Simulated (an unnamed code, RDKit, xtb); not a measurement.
**Isomers of C5H7BF2O, a sample narrowed down**

A sample of isomers of C5H7BF2O is drawn. Aim: find which of them has the lowest free energy at 298.15 K, then its properties. The sample is small against all isomers, and the most stable one of this formula need not be in it.

Plan: many cheap relaxations first (GFN2-xTB), then density-functional screening, relaxation at PBE0-D3(BJ)/def2-SVP, vibrations (at GFN2-xTB) and a final energy. The numbers are computed, not measured.

**1. Candidates**

Isomers were taken from a list of plausible structures; this is a sample, not all of them. That gives 14 candidates.

```
label                      SMILES     spin
 c031            FB(F)/C=C1\CCOC1  singlet
 c183         CC(=O)/C(C)=C/B(F)F  singlet
 c214         O=C1CC[C@@H]1CB(F)F  singlet
 c263  C[C@@H]1CC(=O)[C@@H]1B(F)F  singlet
 c271         O=C1CCC[C@@H]1B(F)F  singlet
 c444                C#CCCBOC(F)F  singlet
 c520        O=C1CC[C@H](B(F)F)C1  singlet
 c546   C[C@@H]1C[C@H](B(F)F)C1=O  singlet
 c556           C=C/C(=C/CF)B(O)F  singlet
 c601             C=CCO/C=C/B(F)F  singlet
 c841           C/C(=C/C=O)CB(F)F  singlet
 c890         C=CC[C@H](C=O)B(F)F  singlet
 c905    O=C[C@H]1C[C@H](B(F)F)C1  singlet
 c979         C=C[C@]1(B(F)F)CCO1  singlet
```

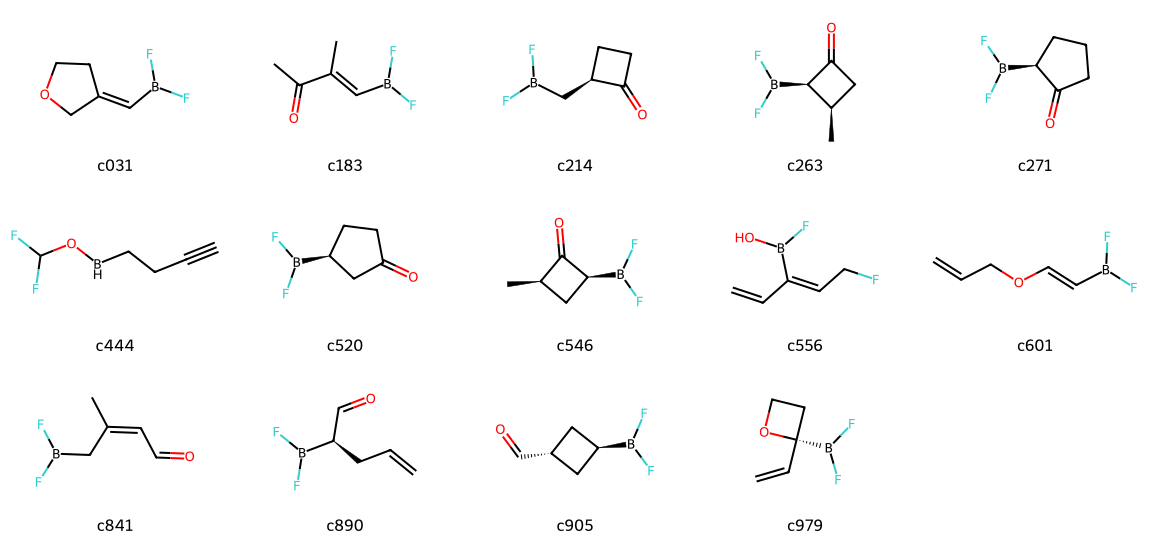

Structural formulas of the candidates.

Candidates are built by distance geometry, with a force field where one applies, in up to four conformers (letters a to d).

**2. First filter: tight binding**

All 46 starts are relaxed the same way. One of them, c556b (taken from a list of plausible isomers, embedded by distance geometry and UFF), in full:

The input, start.xyz:

```xyz
16
c556b
C     -0.159884    -1.168199     2.524498
C     -0.436000    -0.741574     1.238130
C      0.460180    -1.017249     0.102990
C     -0.127982    -1.189924    -1.092971
C      0.608275    -1.378271    -2.404953
B      2.029930    -1.047891     0.305785
F      1.394146    -0.372074    -2.706698
F      2.902101    -1.592998    -0.676733
O      2.624519    -0.512929     1.518738
H      0.725815    -1.736790     2.785299
H     -0.873010    -0.960595     3.275930
H     -1.368290    -0.261945     1.118671
H     -1.206451    -1.125971    -1.118143
H     -0.147174    -1.578213    -3.168598
H      1.194354    -2.365304    -2.303046
H      2.799113     0.436002     1.334271
```

Launch:

```console
$ xtb start.xyz --gfn 2 --opt
```

Log, shortened:

```text
* xtb version 6.7.1
[...]
          :  # basis functions                  43          :
[...]
          :  # electrons                        50          :
[...]
          :  Hamiltonian                  GFN2-xTB          :
[...]
          :  net charge                          0          :
          :  unpaired electrons                  0          :
[...]
   *** convergence criteria satisfied after 12 iterations ***
[...]
   *** GEOMETRY OPTIMIZATION CONVERGED AFTER 58 ITERATIONS ***
[...]
   *** convergence criteria satisfied after 3 iterations ***
[...]
         ::                     SUMMARY                     ::
         :::::::::::::::::::::::::::::::::::::::::::::::::::::
         :: total energy             -29.076468265560 Eh    ::
         :: gradient norm              0.000935368374 Eh/a0 ::
         :: HOMO-LUMO gap              3.684147687143 eV    ::
         ::.................................................::
         :: SCC energy               -29.382544329304 Eh    ::
         :: -> isotropic ES            0.078518559871 Eh    ::
         :: -> anisotropic ES          0.001483893229 Eh    ::
         :: -> anisotropic XC          0.001986779396 Eh    ::
         :: -> dispersion             -0.010657529646 Eh    ::
         :: repulsion energy           0.306076063744 Eh    ::
         :: add. restraining           0.000000000000 Eh    ::
         :: total charge               0.000000000000 e     ::
         :::::::::::::::::::::::::::::::::::::::::::::::::::::
[...]
        25        2.0000           -0.3896901             -10.6040 (HOMO)
        26                         -0.2543002              -6.9199 (LUMO)
[...]
     #   Z          covCN         q      C6AA      α(0)
     1   6          2.840    -0.088    30.192     9.005
     2   6          2.900    -0.028    28.689     8.782
     3   6          2.868    -0.065    29.616     8.921
     4   6          2.901    -0.052    29.294     8.874
     5   6          3.610     0.106    19.315     6.346
     6   5          2.411     0.492    18.377     7.854
     7   9          0.784    -0.250    11.761     4.051
     8   9          0.722    -0.311    12.451     4.167
     9   8          1.594    -0.433    21.545     6.264
    10   1          0.926     0.043     2.405     2.425
    11   1          0.926     0.046     2.369     2.407
    12   1          0.925     0.042     2.426     2.436
    13   1          0.925     0.047     2.363     2.404
    14   1          0.923     0.063     2.166     2.301
[...]
     #   Z sym  total        # sym  WBO       # sym  WBO       # sym  WBO
 ---------------------------------------------------------------------------
     1   6      3.982 --     2      1.890    11      0.978    10      0.973
                             4      0.131
     2   6      3.990 --     1      1.890     3      1.098    12      0.962
     3   6      3.979 --     4      1.817     2      1.098     6      0.946
     4   6      3.986 --     3      1.817     5      1.024    13      0.959
                             1      0.131
     5   6      3.895 --     4      1.024    14      0.955    15      0.955
                             7      0.931
     6   5      3.303 --     9      1.269     8      1.000     3      0.946
     7   9      1.023 --     5      0.931
     8   9      1.095 --     6      1.000
     9   8      2.225 --     6      1.269    16      0.870
    10   1      0.998 --     1      0.973
[...]
molecular dipole:
                 x           y           z       tot (Debye)
 q only:       -0.634       0.332      -0.088
   full:       -0.532       0.282      -0.181       1.598
molecular quadrupole (traceless):
[...]
          | TOTAL ENERGY              -29.076468265560 Eh   |
          | GRADIENT NORM               0.000935368374 Eh/α |
          | HOMO-LUMO GAP               3.684147687143 eV   |
           -------------------------------------------------
[...]
```

**3. Distinct minima at GFN2-xTB**

46 of the 46 relaxations converged; 10 ended on a minimum already found. 36 distinct structures remain, the lowest 22 here:

```
label  start                SMILES after     spin  energy (kcal/mol)           note
c271a  drawn         O=C1CCC[C@@H]1B(F)F  singlet                0.0               
c271b  drawn         O=C1CCC[C@@H]1B(F)F  singlet                0.2               
c520a  drawn        O=C1CC[C@H](B(F)F)C1  singlet                1.6               
c520b  drawn        O=C1CC[C@H](B(F)F)C1  singlet                1.9               
c520c  drawn        O=C1CC[C@H](B(F)F)C1  singlet                2.1               
c520d  drawn        O=C1CC[C@H](B(F)F)C1  singlet                2.1               
c841d  drawn     CC1=CC=[O+][B-](F)(F)C1  singlet               11.0  bonds changed
c031a  drawn            FB(F)/C=C1\CCOC1  singlet               14.4               
c546a  drawn   C[C@@H]1C[C@H](B(F)F)C1=O  singlet               14.9               
c263c  drawn  C[C@@H]1CC(=O)[C@@H]1B(F)F  singlet               15.0               
c214d  drawn         O=C1CC[C@@H]1CB(F)F  singlet               17.1               
c214c  drawn         O=C1CC[C@@H]1CB(F)F  singlet               17.2               
c214b  drawn         O=C1CC[C@@H]1CB(F)F  singlet               17.2               
c214a  drawn         O=C1CC[C@@H]1CB(F)F  singlet               17.3               
c183b  drawn         CC(=O)/C(C)=C/B(F)F  singlet               24.3               
c183a  drawn         CC(=O)/C(C)=C/B(F)F  singlet               24.5               
c905c  drawn    O=C[C@H]1C[C@H](B(F)F)C1  singlet               27.5               
c905b  drawn    O=C[C@H]1C[C@H](B(F)F)C1  singlet               28.3               
c905a  drawn    O=C[C@H]1C[C@H](B(F)F)C1  singlet               28.4               
c841a  drawn           C/C(=C/C=O)CB(F)F  singlet               29.7               
c841b  drawn           C/C(=C/C=O)CB(F)F  singlet               29.7               
c601b  drawn             C=CCO/C=C/B(F)F  singlet               39.7
```

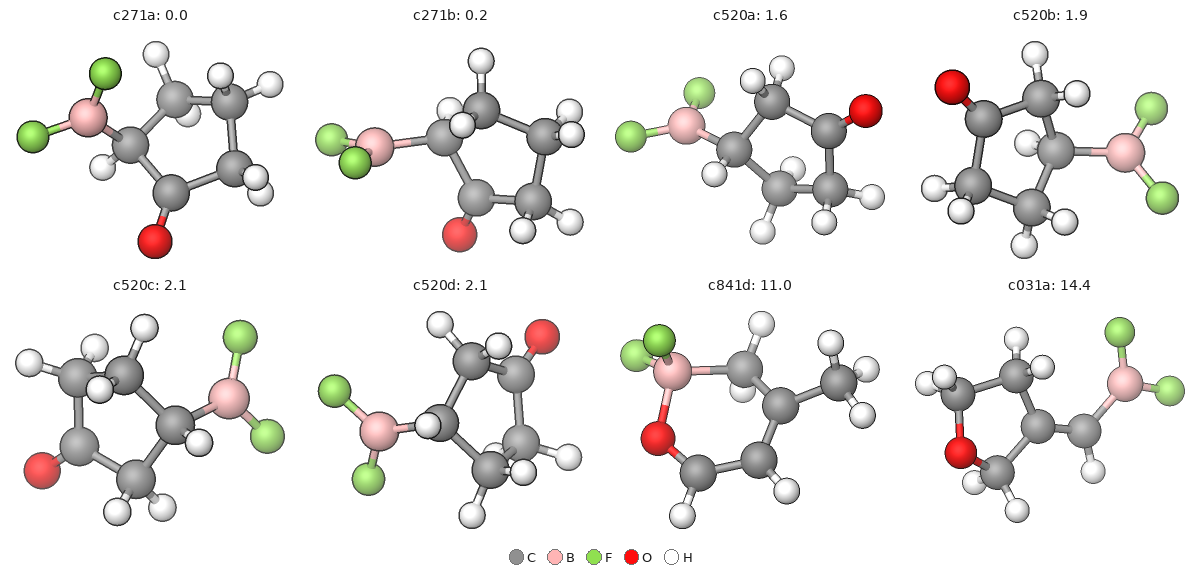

The 8 lowest minima that did not fall apart, with their GFN2-xTB energies in kcal/mol.

**4. Single points on the low minima**

A choice of the minima (the low ones first, few conformers of a pattern, up to a cap) and the lowest that fell apart get a single point at r2SCAN-D4/def2-SVP on the tight-binding geometry, and one at HF/STO-3G for comparison. The lowest singlets are also tried as triplets at the same geometry (label ending in t). Within 30 kcal/mol but not screened, among others: c520c, c520d, c214b, c214a, c905a. The first, c271a:

The input, input.yaml:

```yaml
crystal:
  periodic: [false, false, false]
  atoms:
    - {symbol: C, position_ang: [0.183677, 0.112371, -1.206851]}
    - {symbol: C, position_ang: [-1.257370, -0.284350, -0.986799]}
    - {symbol: C, position_ang: [-1.258782, -1.135586, 0.277686]}
    - {symbol: C, position_ang: [0.114536, -1.807692, 0.263550]}
    - {symbol: C, position_ang: [1.062368, -0.715593, -0.260957]}
    - {symbol: B, position_ang: [1.633396, 0.241240, 0.868326]}
    - {symbol: F, position_ang: [0.953264, 0.540751, 1.956312]}
    - {symbol: F, position_ang: [2.819926, 0.800250, 0.802912]}
    - {symbol: O, position_ang: [0.584500, 0.919208, -1.997306]}
    - {symbol: H, position_ang: [-1.897817, 0.594721, -0.934914]}
    - {symbol: H, position_ang: [-1.565929, -0.867681, -1.857821]}
    - {symbol: H, position_ang: [-2.070592, -1.860316, 0.293980]}
    - {symbol: H, position_ang: [-1.346655, -0.497589, 1.157064]}
    - {symbol: H, position_ang: [0.402322, -2.168209, 1.249574]}
    - {symbol: H, position_ang: [0.113371, -2.652653, -0.426762]}
    - {symbol: H, position_ang: [1.895512, -1.116699, -0.842496]}
basis:
  gaussian:
    orbitals: def2-SVP
scf:
  lower_state_search: off
hamiltonian:
  xc: r2scan
  dispersion: d4
```

Launch:

```console
$ dft run input.yaml --threads 4 --pin off --max-ram 7830MiB --events-out events.jsonl --progress --plain --runs-dir runs
```

Log, shortened:

```text
Warning: RAYON_NUM_THREADS=4 ignored (pool sized by the plan → 4); use --threads N
Functional definition: r2SCAN
  name "r2SCAN"
[...]
1789 factors; their error is unknown
[...]
mean field -13442.81264155 eV, -494.0142527111 hartree, gradient 4.7e-6 eV, S^2 0.000000; 0 other end points of the search recorded, 0 dependent functions left out
reference -13442.81265234 eV, -494.0142531079 hartree; 34, 34 occupied and 127, 127 virtual orbitals, 1789 factors
Total energy: -13442.92063969 eV, -494.0182215699 hartree
Checks for a lower state left out: stability, starts, cluster_reference, orbital_swaps, neighbouring_geometries, increment
```

Run time: 2.5 s. Hardware: 4 threads of Arm Neoverse V1, shared host; peak memory 0.23 GiB.

Relative energies in kcal/mol, each column from its lowest structure that stays in one piece:

```
 label                      SMILES     spin  GFN2-xTB  HF/STO-3G  r2SCAN-D4/def2-SVP
 c271b         O=C1CCC[C@@H]1B(F)F  singlet       0.2        0.0                 0.0
 c271a         O=C1CCC[C@@H]1B(F)F  singlet       0.0        0.6                 0.0
 c520a        O=C1CC[C@H](B(F)F)C1  singlet       1.6        1.4                 1.9
 c520b        O=C1CC[C@H](B(F)F)C1  singlet       1.9        1.7                 2.4
 c841d     CC1=CC=[O+][B-](F)(F)C1  singlet      11.0       38.9                 2.4
 c183a         CC(=O)/C(C)=C/B(F)F  singlet      24.5       41.9                13.8
 c183b         CC(=O)/C(C)=C/B(F)F  singlet      24.3       40.9                14.0
 c546a   C[C@@H]1C[C@H](B(F)F)C1=O  singlet      14.9       21.9                17.6
 c263c  C[C@@H]1CC(=O)[C@@H]1B(F)F  singlet      15.0       23.1                18.6
 c214c         O=C1CC[C@@H]1CB(F)F  singlet      17.2       22.9                19.0
 c841a           C/C(=C/C=O)CB(F)F  singlet      29.7       48.1                19.4
 c841b           C/C(=C/C=O)CB(F)F  singlet      29.7       48.1                19.4
 c214d         O=C1CC[C@@H]1CB(F)F  singlet      17.1       24.3                19.8
 c031a            FB(F)/C=C1\CCOC1  singlet      14.4       17.3                22.1
 c905c    O=C[C@H]1C[C@H](B(F)F)C1  singlet      27.5       32.8                31.8
 c905b    O=C[C@H]1C[C@H](B(F)F)C1  singlet      28.3       34.4                32.9
c520at        O=C1CC[C@H](B(F)F)C1  triplet         –          –                85.1
c271bt         O=C1CCC[C@@H]1B(F)F  triplet         –          –                85.1
```

**5. Relaxing the best candidates**

6 candidates are relaxed at PBE0-D3(BJ)/def2-SVP (chosen among the lowest in one piece, one conformer a pattern). The first, c271b:

The input, input.yaml:

```yaml
crystal:
  periodic: [false, false, false]
  atoms:
    - {symbol: C, position_ang: [-0.947327, -2.143923, 0.537947]}
    - {symbol: C, position_ang: [0.187097, -2.191489, 1.534027]}
    - {symbol: C, position_ang: [1.228459, -1.219192, 0.995587]}
    - {symbol: C, position_ang: [0.383787, -0.121957, 0.346763]}
    - {symbol: C, position_ang: [-0.793914, -0.867166, -0.303622]}
    - {symbol: B, position_ang: [-2.144663, -0.045252, -0.383785]}
    - {symbol: F, position_ang: [-2.993463, -0.129469, -1.382339]}
    - {symbol: F, position_ang: [-2.502633, 0.796486, 0.564358]}
    - {symbol: O, position_ang: [-1.808135, -2.966591, 0.405210]}
    - {symbol: H, position_ang: [0.545518, -3.210713, 1.668042]}
    - {symbol: H, position_ang: [-0.211081, -1.844811, 2.490968]}
    - {symbol: H, position_ang: [1.881078, -0.828391, 1.773909]}
    - {symbol: H, position_ang: [1.845793, -1.713266, 0.243817]}
    - {symbol: H, position_ang: [0.945572, 0.460876, -0.380832]}
    - {symbol: H, position_ang: [0.008340, 0.557818, 1.112983]}
    - {symbol: H, position_ang: [-0.518879, -1.223636, -1.301970]}
basis:
  gaussian:
    orbitals: def2-SVP
scf:
  lower_state_search: off
hamiltonian:
  xc: {name: PBE0}
  dispersion: d3bj
relax:
  f_tol: 0.006
```

Launch:

```console
$ dft run input.yaml --threads 4 --pin off --max-ram 7830MiB --events-out events.jsonl --progress --plain --runs-dir runs
```

Log:

```text
Warning: RAYON_NUM_THREADS=4 ignored (pool sized by the plan → 4); use --threads N
The last accepted step is kept in runs//last_step.txt (removed where the run ends without a failure and the disk answers)
Functional definition: PBE0
  name "PBE0"
  parameter a = 0.25
  parameter kappa = 0.804
  parameter beta = 0.06672455060314922
  exchange = (1 - a)*pbe_x(kappa = kappa, mu = beta*pi^2/3) + a*exact_x
  correlation = pbe_c(beta = beta)
these checks for a lower state are left out or cut short: stability, starts, cluster_reference, orbital_swaps, neighbouring_geometries, increment
1808 factors; integrals over basis functions are off by at most 2.7e-4 eV
mean field evaluation 1: about -13426.8698 eV, gradient 6.3e1 eV
mean field evaluation 2: about -13423.5005 eV, gradient 7.8e1 eV
mean field evaluation 4: about -13435.2476 eV, gradient 4.7e0 eV
mean field evaluation 8: about -13435.3705 eV, gradient 1.8e-1 eV
mean field evaluation 16: about -13435.3705 eV, gradient 2.7e-5 eV
mean field -13435.37054925 eV, -493.7407608637 hartree, gradient 3.2e-6 eV, S^2 0.000000; 0 other end points of the search recorded, 0 dependent functions left out
the calculation of the forces begins
reference -13435.37057808 eV, -493.7407619232 hartree; 34, 34 occupied and 127, 127 virtual orbitals, 1808 factors
relax step   1: F+E_penalty+E_count = -13435.71538491 eV  Δ(F+E_penalty+E_count) = +0.000e0 eV  max|allowed force component| = 5.402e-1 eV/Å  Δτ_max = 0.0000 Å  (17 SCF iters, accepted)
these checks for a lower state are left out or cut short: stability, starts, cluster_reference, orbital_swaps, neighbouring_geometries, increment
1808 factors; integrals over basis functions are off by at most 2.9e-4 eV
mean field -13435.40921007 eV, -493.7421816225 hartree, gradient 2.4e-6 eV, S^2 0.000000; 0 other end points of the search recorded, 0 dependent functions left out
the calculation of the forces begins
reference -13435.40923892 eV, -493.7421826828 hartree; 34, 34 occupied and 127, 127 virtual orbitals, 1808 factors
relax step   2: F+E_penalty+E_count = -13435.75391903 eV  Δ(F+E_penalty+E_count) = -3.853e-2 eV  max|allowed force component| = 2.215e-1 eV/Å  Δτ_max = 0.0416 Å  (21 SCF iters, accepted)
these checks for a lower state are left out or cut short: stability, starts, cluster_reference, orbital_swaps, neighbouring_geometries, increment
1808 factors; integrals over basis functions are off by at most 2.9e-4 eV
mean field evaluation 32: about -13435.4161 eV, gradient 5.6e-4 eV
mean field -13435.41612764 eV, -493.7424358387 hartree, gradient 2.0e-6 eV, S^2 0.000000; 0 other end points of the search recorded, 0 dependent functions left out
the calculation of the forces begins
reference -13435.41615647 eV, -493.7424368981 hartree; 34, 34 occupied and 127, 127 virtual orbitals, 1808 factors
relax step   3: F+E_penalty+E_count = -13435.76109666 eV  Δ(F+E_penalty+E_count) = -7.178e-3 eV  max|allowed force component| = 7.516e-2 eV/Å  Δτ_max = 0.0437 Å  (21 SCF iters, accepted)
[... from here on, the SCF cycles and remarks between the steps are left out ...]
relax step   4: F+E_penalty+E_count = -13435.76065990 eV  Δ(F+E_penalty+E_count) = +4.368e-4 eV  max|allowed force component| = 1.490e-1 eV/Å  Δτ_max = 0.0299 Å  (21 SCF iters, rejected (line search))
relax step   5: F+E_penalty+E_count = -13435.76208076 eV  Δ(F+E_penalty+E_count) = -9.841e-4 eV  max|allowed force component| = 3.089e-2 eV/Å  Δτ_max = 0.0144 Å  (22 SCF iters, accepted)
relax step   6: F+E_penalty+E_count = -13435.76272201 eV  Δ(F+E_penalty+E_count) = -6.412e-4 eV  max|allowed force component| = 2.135e-2 eV/Å  Δτ_max = 0.0247 Å  (21 SCF iters, accepted)
relax step   7: F+E_penalty+E_count = -13435.76344709 eV  Δ(F+E_penalty+E_count) = -7.251e-4 eV  max|allowed force component| = 4.413e-2 eV/Å  Δτ_max = 0.0535 Å  (21 SCF iters, accepted)
relax step   8: F+E_penalty+E_count = -13435.60475171 eV  Δ(F+E_penalty+E_count) = +1.587e-1 eV  max|allowed force component| = 1.662e0 eV/Å  Δτ_max = 0.0820 Å  (21 SCF iters, rejected (line search))
relax step   9: F+E_penalty+E_count = -13435.76371824 eV  Δ(F+E_penalty+E_count) = -2.712e-4 eV  max|allowed force component| = 2.078e-2 eV/Å  Δτ_max = 0.0161 Å  (22 SCF iters, accepted)
relax step  10: F+E_penalty+E_count = -13435.76392639 eV  Δ(F+E_penalty+E_count) = -2.081e-4 eV  max|allowed force component| = 1.541e-2 eV/Å  Δτ_max = 0.0301 Å  (21 SCF iters, accepted)
relax step  11: F+E_penalty+E_count = -13435.76393258 eV  Δ(F+E_penalty+E_count) = -6.191e-6 eV  max|allowed force component| = 1.815e-2 eV/Å  Δτ_max = 0.0082 Å  (15 SCF iters, accepted)
relax step  12: F+E_penalty+E_count = -13435.76394613 eV  Δ(F+E_penalty+E_count) = -1.356e-5 eV  max|allowed force component| = 8.566e-3 eV/Å  Δτ_max = 0.0031 Å  (15 SCF iters, accepted)
these checks for a lower state are left out or cut short: stability, starts, cluster_reference, orbital_swaps, neighbouring_geometries, increment
1808 factors; integrals over basis functions are off by at most 2.9e-4 eV
mean field evaluation 96: about -13435.3386 eV, gradient 3.2e-1 eV
mean field -13435.41915611 eV, -493.7425471328 hartree, gradient 1.8e-6 eV, S^2 0.000000; 0 other end points of the search recorded, 0 dependent functions left out
the calculation of the forces begins
reference -13435.41918488 eV, -493.7425481902 hartree; 34, 34 occupied and 127, 127 virtual orbitals, 1808 factors
relax step  13: F+E_penalty+E_count = -13435.76395892 eV  Δ(F+E_penalty+E_count) = -1.278e-5 eV  max|allowed force component| = 3.000e-3 eV/Å  Δτ_max = 0.0018 Å  (14 SCF iters, accepted)
Total energy: -13435.76398769 eV, -493.7552194597 hartree
Atom 0 at    -0.981503    -2.089031     0.579073 Å, force    -0.003000     0.000138     0.001247 eV/Å
Atom 1 at     0.207251    -2.205705     1.519527 Å, force     0.000217     0.000287    -0.000987 eV/Å
Atom 2 at     1.237114    -1.220362     0.983061 Å, force     0.002354     0.000514     0.001117 eV/Å
Atom 3 at     0.385410    -0.103428     0.366654 Å, force    -0.001526    -0.001786    -0.000131 eV/Å
Atom 4 at    -0.786022    -0.837837    -0.293620 Å, force    -0.000578     0.001566    -0.000742 eV/Å
Atom 5 at    -2.146947    -0.076030    -0.426510 Å, force    -0.000781     0.000377    -0.000378 eV/Å
Atom 6 at    -2.935376    -0.209724    -1.473244 Å, force     0.000417    -0.000922     0.001137 eV/Å
Atom 7 at    -2.558404     0.736109     0.531763 Å, force     0.000432     0.000165    -0.000579 eV/Å
Atom 8 at    -1.922485    -2.834146     0.525866 Å, force     0.000425    -0.000282    -0.000477 eV/Å
Atom 9 at     0.531890    -3.252444     1.604337 Å, force     0.000624     0.000339    -0.000003 eV/Å
Atom 10 at    -0.156421    -1.901269     2.517627 Å, force    -0.000102    -0.000042    -0.000445 eV/Å
Atom 11 at     1.932180    -0.851739     1.750817 Å, force     0.000486    -0.000428     0.000070 eV/Å
Atom 12 at     1.844565    -1.701672     0.198307 Å, force    -0.000084    -0.000024     0.000098 eV/Å
Atom 13 at     0.948206     0.525952    -0.337492 Å, force     0.000162    -0.000289     0.000311 eV/Å
Atom 14 at     0.005969     0.559485     1.162201 Å, force     0.000026    -0.000020    -0.000205 eV/Å
Atom 15 at    -0.499879    -1.228837    -1.287304 Å, force     0.000926     0.000406    -0.000034 eV/Å
Dipole moment:     0.750811     0.181034     0.092358 e Å
Checks for a lower state left out: stability, starts, cluster_reference, orbital_swaps, neighbouring_geometries, increment
```

Wall time 40 s (4 threads of Arm Neoverse V1, shared host); peak memory 0.46 GiB.

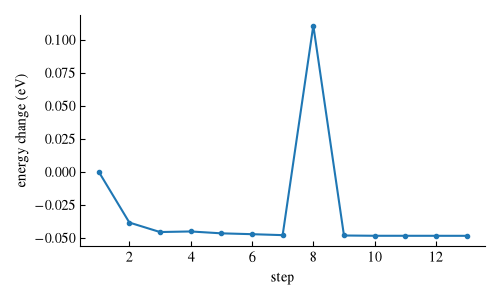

Energy along the run, all evaluated steps.

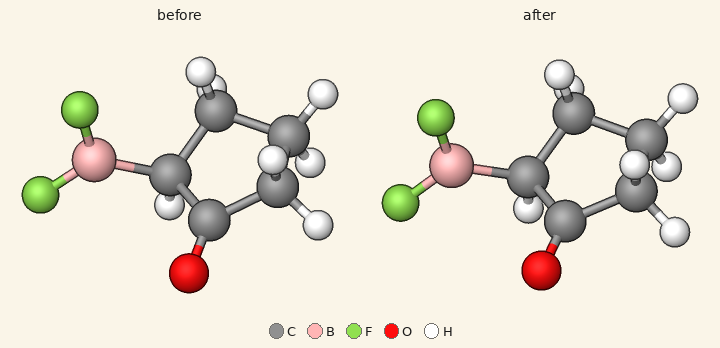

Before and after, at one scale.

After the run. Bond lengths: C1–C2 1.520 Å, C2–C3 1.523 Å, C3–C4 1.534 Å, C1–C5 1.538 Å, C4–C5 1.532 Å, C5–B6 1.565 Å, B6–F7 1.317 Å, B6–F8 1.322 Å, C1–O9 1.201 Å, C2–H10 1.099 Å, C2–H11 1.105 Å, C3–H12 1.099 Å, C3–H13 1.103 Å, C4–H14 1.099 Å, C4–H15 1.103 Å, C5–H16 1.106 Å. Some angles: C1–C2–C3 105.1°, C2–C1–C5 108.3°, C2–C1–O9 126.3°, C5–C1–O9 125.4°, C2–C3–C4 103.7°, C3–C4–C5 104.4°, C1–C5–C4 104.0°, C1–C5–B6 109.5°, C4–C5–B6 117.9°, C5–B6–F7 122.6°.

(Part 1 of 2 ends here.)
